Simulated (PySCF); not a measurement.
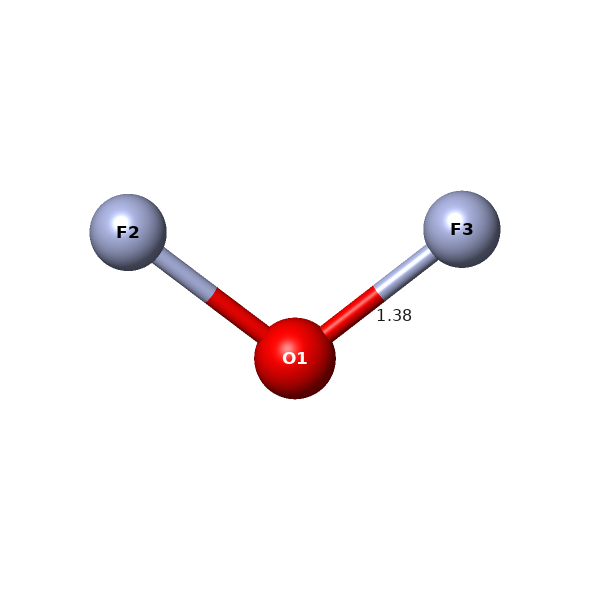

The numbers beside the sticks are distances in Å. Sticks don't show bond order. The computed structure is the end point of a PBE0/def2-TZVP optimisation.

Q: Which of the marked bonds are single, double, triple or aromatic?

A: O1–F3 single.

Q: Write the SMILES.

A: FOF

The run behind this (3 atoms in its input) needed 13 s (wall time) on 4 threads (processor not recorded).
